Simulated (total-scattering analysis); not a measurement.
# Picking out the neighbours of Cu in liquid Al₅₀Cu₅₀

The sample is liquid Al₅₀Cu₅₀ at 1560 K, 600 atoms in a periodic box. The method: classical molecular dynamics, EAM Al-Cu potential (Cai and Ye, Phys. Rev. B 54, 8398 (1996)). The density is 4.51 g/cm³. All curves are averages over 8.0 ps. How it was made: 600 atoms placed at random at 4.68 g/cm³, melted at 1830 K for 8 ps, cooled at 100 K/ps. Whether it lies above its melting point isn't tested. F(Q) was worked out twice from the same atoms, with all Cu as ⁶⁵Cu and as ⁶³Cu.

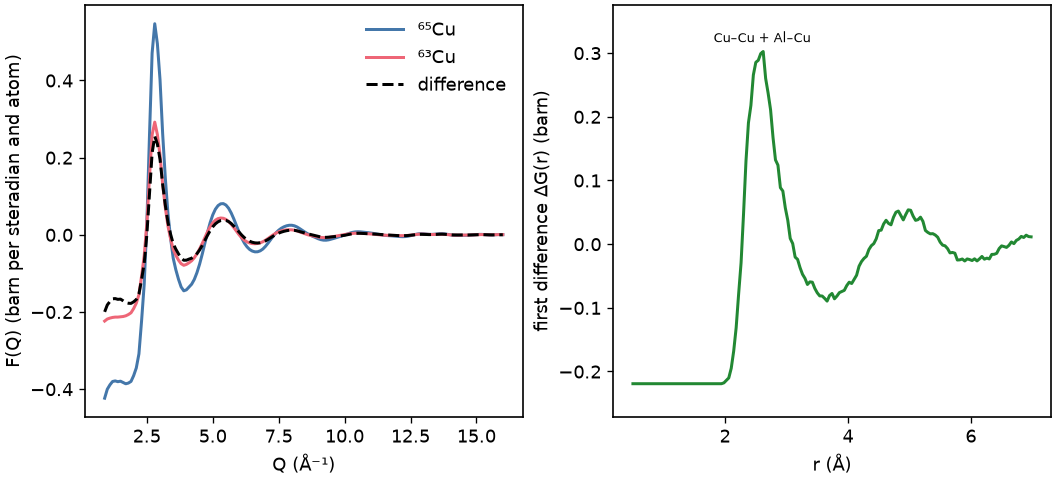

⁶⁵Cu scatters neutrons with a length of 10.20 fm, ⁶³Cu with 6.48 fm. All other atoms scatter as before, so in the difference of the two F(Q) every pair without Cu cancels. What is left weighs Cu–Cu with 71 % and Al–Cu with 29 %. The right panel shows the same difference by distance, taken straight from the pair functions: a peak at 2.60 Å for Cu–Cu and Al–Cu.

Values given without a source come from calculations.

Cost of the run (LAMMPS, dynamics of 12918 steps in all, AlCu, 600 atoms): 12 s of wall time on 1 thread of Intel Xeon Gold 6455B (Sapphire Rapids), shared host.
